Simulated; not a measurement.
**Run report: CmSe2, density-of-states calculation (part 1 of 2)**

- system: CmSe2 (P4/nmm, 6 atoms in the cell)
- method: DFT PBE+U by linear response, scalar-relativistic, plane waves, PAW, spin-polarised

It belongs to a series of runs on one base structure; here: U by linear-response. Figures and captions count atoms from 1; the log counts them from 0 in places.

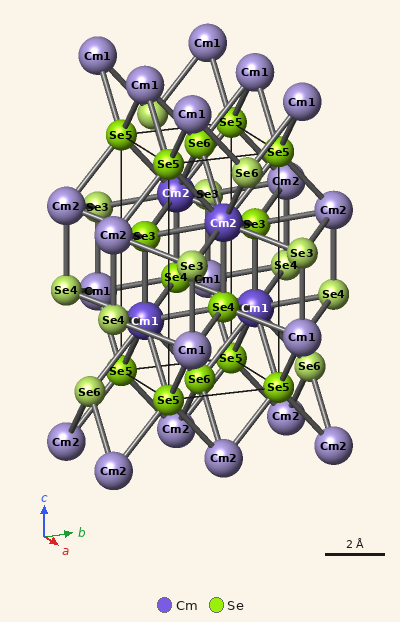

The structure (ball-and-stick view of the cell of the calculation, seen slightly off an axis; neighbours outside the cell are drawn fainter; atoms are numbered from 1 in the order of the input).

Input
```yaml
crystal:
  lattice:
    - [4.0961935207, 0.0, 0.0]
    - [0.0, 4.0961935207, 0.0]
    - [0.0, 0.0, 8.3682020541]
  atoms:
    - { symbol: Cm, position: [0.5, 0.0, 0.2742136414], spin: 6.0 }
    - { symbol: Cm, position: [0.0, 0.5, 0.7257863592], spin: -6.0 }
    - { symbol: Se, position: [0.5, 0.0, 0.6317568013] }
    - { symbol: Se, position: [0.0, 0.5, 0.368243196] }
    - { symbol: Se, position: [0.0, 0.0, 1.1e-09] }
    - { symbol: Se, position: [0.5, 0.5, 1.1e-09] }
basis:
  ecutwfc: 420
  ecutrho_ratio: 4
kpoints:
  mp_grid: { grid: [6, 6, 4] }
hamiltonian:
  xc: pbe
  hubbard:
    sites: [{ species: Cm, l: f, u_eff: linear-response }]
    lr: { qmesh: [2, 2, 1] }
scf:
  occupations: { method: gaussian, width: 0.05 }
output:
  forces: true
  stress: true
  eigenvalues: true
  populations: true
  hubbard: { sites: [{ species: Cm, l: f }] }
  dos: { projected: true, de: 0.02 }
  write_density: true
  write_potential: true
  elf: true
  volumetric_format: npy
magnetization:
  spin_polarized: true
```

Command:
```bash
dft run input.yaml --threads 8 --pin off --max-ram 12288MiB --backend cpu --events-out ev --progress --plain --runs-dir out
```

The program's output
```
Warning: output.stress: scf.convergence.dr2_threshold = 1e-7 eV (the SCF's general default) is looser than the 6e-10 eV advised for a printed stress (1e-10 eV for each atom of the cell: 6). What an SCF threshold leaves in a stress goes as its square root, and in the free energy as the threshold itself, and one threshold admits the most on a small cell: of the crystals measured, under no hybrid functional and no lock of the moments, on runs that ended without the residual-converged pass, on stresses that held no estimate of that error, the worst erred by over 100 MPa in a component at 1e-7 eV an atom and by under 5 at 1e-10. Set scf.convergence.dr2_threshold to 6e-10 eV or tighter. The threshold is an SCF's pass mark: one that does not reach it within its budget of iterations ends unconverged, or closes short of it on a stop that the run arms, and scf.convergence.dr2_threshold's page says what that costs each kind of run
Cm: projections on atomic orbitals take those of the free atom [Xe 4f14 5d10] 5f7 6s2 6p6 6d1 7s2, of charge +0.00 (hamiltonian.pseudopotentials.projection_atoms); the dataset's partial waves leave at most 1.5e-4 of an orbital's norm unspanned inside its sphere
Se: projections on atomic orbitals take those of the free atom [Ar] 3d10 4s2 4p4, of charge +0.00 (hamiltonian.pseudopotentials.projection_atoms); the dataset's partial waves leave at most 2.3e-6 of an orbital's norm unspanned inside its sphere
Engine: dft, aarch64-unknown-linux-gnu
Pseudopotentials: kind: paw
Pseudopotential: Cm, paw, valence charge 18, recommended cutoff 420 eV (normal), Cm.paw
Pseudopotential: Se, paw, valence charge 16, recommended cutoff 420 eV (normal), Se.paw
Functional definition: PBE
  parameter kappa = 0.804
  parameter beta = 0.06672455060314922
  exchange = pbe_x(kappa = kappa, mu = beta*pi^2/3)
  correlation = pbe_c(beta = beta)
davidson cushion auto → off  (block headroom 18 ≥ Hubbard manifold empty extent 7; pin scf.eigensolver.cushion to override)
LR-U cycle 1: input U_eff = [0.000, 0.000] eV
Crystal: 6 atoms, lattice volume = 140.408 Å³
Basis set: ecut = 420 eV, 2731 PW (Γ), exchange–correlation on 60×60×120 points (8 copies of the dense FFT grid, shifted against one another)
Bands: 68, of which v1, the nominal top of the filled ones, is band 50 counted from 1 (49 counted from 0)
Symmetry: 8 space group operations
Space group: P4mm (ITA 99), of the structure as read, at distance tolerance 5.2e-5 Å
Magnetic group: BNS 129.413 (UNI 1073), of the structure as read, at distance tolerance 5.2e-5 Å
k-points: 30 of 144 (time reversal used)
Non-local potential: Cm, projectors of the file, l = 0: 3, l = 1: 2, l = 2: 2, l = 3: 3
Non-local potential: Se, projectors of the file, l = 0: 2, l = 1: 2, l = 2: 3, l = 3: 1
PAW form: soft (Blöchl's): semilocal exchange-correlation on the pseudo side does not see the compensation charge
PAW one-centre angular grid: Cm, 590 points (default); XC on 64 Gauss nodes
PAW one-centre angular grid: Se, 590 points (default); XC on 64 Gauss nodes
Initial density: superposition of atomic densities (chi_scale 0.1, normalization cell, long waves kept (reshape's long-wave potential 0.37 eV rms))
Starting moments: Σ|m| = 12 μB on 2 of 6 sites
Starting magnetic order: antiferromagnet; an inversion exchanges its spin sublattices: spin-degenerate at every k-point
Initial wavefunctions: pseudopotential atomic-orbital guess
Functional: x = pbe(κ = 0.804, μ = 0.2195149727645171), c = pbe(β = 0.06672455060314922)
SCF iter   1: F=—  HF=-54312.152653 eV  |F-HF|=—  |Δ(HF+E_count)|=         —  Δρ=3.27e-1 (↑3.27e-1 ↓3.27e-1)  dr2=8.22e2  dr2_m=2.68e1  M=-0.001 μB ∫|m|=1.461 μB  β_m=0.30  ethr=1.00e-1  ⟨swp⟩=4.6  Hψ=9911  notcnv=0
preconditioner: auto → Kerker (q_TF=auto, 2.578 Å⁻¹)  [metal: Δε(μ)=0.022 eV  Ē_g=11.505 eV  σ=0.050 eV  W_gap=0.24  n_scr=38 (ndim 8)  ℏωp=23.5 eV  f_vac=0.000  D(μ)=8.30/eV (n_scr^D=76)]
spin=Collinear: Kerker preconditioning applied to the charge; magnetization (m = ρ↑ − ρ↓) channel mixes plain (no charge-response kernel on spin).
SCF iter   2: F=—  HF=-54285.494112 eV  |F-HF|=—  |Δ(HF+E_count)|=    2.67e1  Δρ=1.73e-1 (↑1.73e-1 ↓1.73e-1)  dr2=1.32e2  dr2_m=7.94e0  M=0.002 μB ∫|m|=11.095 μB  β_m=1.00  ethr=1.00e-1  ⟨swp⟩=4.5  Hψ=11037  notcnv=0  defer=3
SCF iter   3: F=—  HF=-54269.709029 eV  |F-HF|=—  |Δ(HF+E_count)|=    1.58e1  Δρ=9.39e-2 (↑9.39e-2 ↓9.39e-2)  dr2=1.61e1  dr2_m=7.62e0  M=0.000 μB ∫|m|=13.765 μB  β_m=1.00  ethr=1.00e-1  ⟨swp⟩=3.0  Hψ=8987  notcnv=0
SCF iter   4: F=—  HF=-54266.691578 eV  |F-HF|=—  |Δ(HF+E_count)|=    3.02e0  Δρ=4.70e-2 (↑4.67e-2 ↓4.70e-2)  dr2=2.12e1  dr2_m=1.99e-1  M=-0.006 μB ∫|m|=12.194 μB  β_m=0.30  ethr=1.61e-2  ⟨swp⟩=4.1  Hψ=11067  notcnv=0  defer=2
iter 5 solved again at ethr=8.68e-4 eV; its pass at ethr=1.61e-2 eV (dr2=8.68e-1 eV) is discarded
SCF iter   5: F=—  HF=-54270.699547 eV  |F-HF|=—  |Δ(HF+E_count)|=    4.01e0  Δρ=3.28e-2 (↑3.26e-2 ↓3.28e-2)  dr2=8.45e-1  dr2_m=1.15e0  M=0.000 μB ∫|m|=13.672 μB  β_m=1.00  ethr=8.68e-4  ⟨swp⟩=5.2  Hψ=17567  notcnv=0  defer=13
SCF iter   6: F=—  HF=-54270.704116 eV  |F-HF|=—  |Δ(HF+E_count)|=   4.57e-3  Δρ=1.32e-2 (↑1.32e-2 ↓1.30e-2)  dr2=1.22e0  dr2_m=1.84e-2  M=-0.000 μB ∫|m|=13.937 μB  β_m=1.00  ethr=8.45e-4  ⟨swp⟩=4.2  Hψ=11647  notcnv=0  defer=4
SCF iter   7: F=—  HF=-54272.063896 eV  |F-HF|=—  |Δ(HF+E_count)|=    1.36e0  Δρ=7.52e-3 (↑7.52e-3 ↓7.50e-3)  dr2=3.90e-1  dr2_m=2.76e-4  M=-0.000 μB ∫|m|=13.964 μB  β_m=0.30  ethr=8.45e-4  ⟨swp⟩=4.1  Hψ=8955  notcnv=0  defer=5
Mixer restart at iter 7: flushing history
spin-set hold released at iteration 7 (site moments contracting): the magnetisation degrees of freedom join the quasi-Newton model from the next iteration; the mixer history was flushed
SCF iter   8: F=—  HF=-54272.925770 eV  |F-HF|=—  |Δ(HF+E_count)|=   8.62e-1  Δρ=2.39e-3 (↑2.39e-3 ↓2.35e-3)  dr2=3.86e-2  dr2_m=1.35e-3  M=-0.000 μB ∫|m|=13.917 μB  β_m=0.58  ethr=3.90e-4  ⟨swp⟩=3.5  Hψ=10120  notcnv=0  defer=6
SCF iter   9: F=—  HF=-54273.794151 eV  |F-HF|=—  |Δ(HF+E_count)|=   8.68e-1  Δρ=1.57e-3 (↑1.57e-3 ↓1.57e-3)  dr2=2.44e-2  dr2_m=3.84e-4  M=-0.000 μB ∫|m|=13.930 μB  β_m=0.59  ethr=3.86e-5  ⟨swp⟩=4.5  Hψ=11841  notcnv=0  defer=10
SCF iter  10: F=—  HF=-54273.812898 eV  |F-HF|=—  |Δ(HF+E_count)|=   1.87e-2  Δρ=4.73e-4 (↑4.71e-4 ↓4.73e-4)  dr2=4.35e-3  dr2_m=4.52e-5  M=-0.000 μB ∫|m|=13.919 μB  β_m=0.71  ethr=2.44e-5  ⟨swp⟩=3.2  Hψ=9327  notcnv=0  defer=6
SCF iter  11: F=—  HF=-54273.812850 eV  |F-HF|=—  |Δ(HF+E_count)|=   4.79e-5  Δρ=2.60e-4 (↑2.59e-4 ↓2.60e-4)  dr2=1.98e-3  dr2_m=2.80e-6  M=0.000 μB ∫|m|=13.918 μB  β_m=0.85  ethr=4.35e-6  ⟨swp⟩=2.3  Hψ=7123  notcnv=0  defer=2
SCF iter  12: F=—  HF=-54273.812711 eV  |F-HF|=—  |Δ(HF+E_count)|=   1.40e-4  Δρ=1.64e-4 (↑1.60e-4 ↓1.64e-4)  dr2=5.79e-4  dr2_m=3.28e-6  M=-0.000 μB ∫|m|=13.915 μB  β_m=0.86  ethr=1.98e-6  ⟨swp⟩=3.1  Hψ=7975  notcnv=0  defer=3
SCF iter  13: F=—  HF=-54273.812677 eV  |F-HF|=—  |Δ(HF+E_count)|=   3.34e-5  Δρ=9.15e-5 (↑9.14e-5 ↓9.15e-5)  dr2=2.20e-4  dr2_m=4.47e-7  M=0.000 μB ∫|m|=13.915 μB  β_m=0.93  ethr=5.79e-7  ⟨swp⟩=3.0  Hψ=7437  notcnv=0  defer=2
SCF iter  14: F=—  HF=-54273.812646 eV  |F-HF|=—  |Δ(HF+E_count)|=   3.11e-5  Δρ=4.02e-5 (↑4.02e-5 ↓3.88e-5)  dr2=6.62e-6  dr2_m=9.12e-7  M=-0.000 μB ∫|m|=13.916 μB  β_m=0.85  ethr=2.20e-7  ⟨swp⟩=3.1  Hψ=7544  notcnv=0  defer=2
SCF iter  15: F=—  HF=-54273.812647 eV  |F-HF|=—  |Δ(HF+E_count)|=   8.44e-7  Δρ=2.36e-5 (↑2.36e-5 ↓2.36e-5)  dr2=3.43e-6  dr2_m=9.38e-8  M=0.000 μB ∫|m|=13.916 μB  β_m=0.92  ethr=6.62e-9  ⟨swp⟩=4.0  Hψ=11205  notcnv=0  defer=2
SCF iter  16: F=—  HF=-54273.812646 eV  |F-HF|=—  |Δ(HF+E_count)|=   3.25e-7  Δρ=8.90e-6 (↑8.90e-6 ↓8.90e-6)  dr2=1.06e-6  dr2_m=4.76e-9  M=-0.000 μB ∫|m|=13.916 μB  β_m=0.83  ethr=3.43e-9  ⟨swp⟩=3.0  Hψ=9372  notcnv=0  defer=2
SCF iter  17: F=—  HF=-54273.812646 eV  |F-HF|=—  |Δ(HF+E_count)|=   3.14e-7  Δρ=5.23e-6 (↑5.23e-6 ↓5.17e-6)  dr2=3.26e-7  dr2_m=8.28e-10  M=-0.000 μB ∫|m|=13.916 μB  β_m=0.81  ethr=1.06e-9  ⟨swp⟩=3.0  Hψ=8600  notcnv=0  defer=2
SCF iter  18: F=—  HF=-54273.812646 eV  |F-HF|=—  |Δ(HF+E_count)|=   4.15e-8  Δρ=1.80e-6 (↑1.78e-6 ↓1.80e-6)  dr2=2.31e-8  dr2_m=1.96e-10  M=-0.000 μB ∫|m|=13.916 μB  β_m=0.87  ethr=3.26e-10  ⟨swp⟩=3.1  Hψ=8122  notcnv=0  defer=2
SCF iter  19: F=—  HF=-54273.812646 eV  |F-HF|=—  |Δ(HF+E_count)|=   1.59e-9  Δρ=7.92e-7 (↑7.81e-7 ↓7.92e-7)  dr2=5.07e-9  dr2_m=4.52e-11  M=0.000 μB ∫|m|=13.916 μB  β_m=0.86  ethr=2.31e-11  ⟨swp⟩=3.1  Hψ=8336  notcnv=0  defer=2
SCF iter  20: F=—  HF=-54273.812646 eV  |F-HF|=—  |Δ(HF+E_count)|=  6.62e-10  Δρ=2.99e-7 (↑2.72e-7 ↓2.99e-7)  dr2=4.36e-10  dr2_m=2.77e-11  M=-0.000 μB ∫|m|=13.916 μB  β_m=0.88  ethr=5.07e-12  ⟨swp⟩=3.0  Hψ=8434  notcnv=0  defer=2
SCF iter  21: F=—  HF=-54273.812646 eV  |F-HF|=—  |Δ(HF+E_count)|=  2.40e-10  Δρ=9.60e-8 (↑9.60e-8 ↓9.01e-8)  dr2=6.03e-11  dr2_m=1.07e-12  M=0.000 μB ∫|m|=13.916 μB  β_m=0.94  ethr=1.34e-12 (applied; sched 1.00e-12)  ⟨swp⟩=3.4  Hψ=8512  notcnv=0
SCF iter  22: F=-54273.812646 eV  HF=-54273.812646 eV  |F-HF|=7.28e-12  |Δ(HF+E_count)|=  7.28e-12  Δρ=4.31e-8 (↑4.31e-8 ↓3.00e-8)  dr2=8.39e-12  dr2_m=1.64e-13  M=-0.000 μB ∫|m|=13.916 μB  ethr=1.02e-12 (applied; sched 1.00e-12)  ⟨swp⟩=2.0  Hψ=7076  notcnv=0
SCF 1 converged in 22 iterations: F = -54273.812646 eV  dr2 = 8.39e-12
  greatest PAW one-centre occupation: 1.000 electrons in one spin orbital (limit 2), on the Se atom at site 5 (counted from 0), in its partial waves of l = 2
LR-U reference ψ shed before the perturbed-orbit SCFs — 0.17 GiB of wavefunction and exchange-operator storage released
NSCF: frozen V_eff on 30 k-points
NSCF: frozen V_eff on 96 k-points
DFPT response loops at q = (0, -0.5, 0) (fractional): preconditioner auto → Kerker (q_TF=auto, 2.578 Å⁻¹) (partly filled bands, converged f_vac=0.001); β = 1.00, the filter's whole step (`scf.mixing.beta` (0.30) is not read by the response loops under this deck's `scf.mixing.preconditioner`; to damp them name `kerker` or `kerker_dos`, under which they read `scf.mixing.beta`, and type it under 1.00, their step now; both keys bind the ground state too); Broyden in place of MSR1
NSCF: frozen V_eff on 30 k-points
DFPT response loops at q = (0, 0, 0) (fractional): mixed as the last ones told, above
NSCF: frozen V_eff on 60 k-points
DFPT response loops at q = (-0.5, -0.5, 0) (fractional): mixed as the last ones told, above
LR-U cycle 1: largest |computed − input| of the U and V asked for = 3.7791 eV
LR-U result after 1 cycle(s), on the 2×2×1 q mesh at shift [0, 0, 0]:
  orbit [0]: n₀ = 7.2261, χ₀ = -0.2067 eV⁻¹, χ = -0.1160 eV⁻¹, U = 3.779 eV, projected Ū = 3.779 eV over the magnetic orbit of site 0 (written back: yes)
  orbit [1]: n₀ = 7.2261, χ₀ = -0.2067 eV⁻¹, χ = -0.1160 eV⁻¹, U = 3.779 eV, projected Ū = 3.779 eV over the magnetic orbit of site 0 (written back: yes)
  q = [0.0000, 0.0000, 0.0000], weight 0.2500: sites [0] shifted on 30 pairs of k-points with 68 bands, 8 passes, the loops' stops and last bands leave some 3.6e-5 eV⁻¹ in χ
  q = [0.0000, -0.5000, 0.0000], weight 0.5000: sites [0] shifted on 48 pairs of k-points with 68 bands, 8 passes, the loops' stops and last bands leave some 3.7e-5 eV⁻¹ in χ
  q = [-0.5000, -0.5000, 0.0000], weight 0.2500: sites [0] shifted on 30 pairs of k-points with 68 bands, 8 passes, the loops' stops and last bands leave some 3.7e-5 eV⁻¹ in χ
```

Run time: the run behind this (6 atoms in its input) took 1.8 min on 8 threads of Arm Neoverse V2. The host was shared, and the program was a development build.
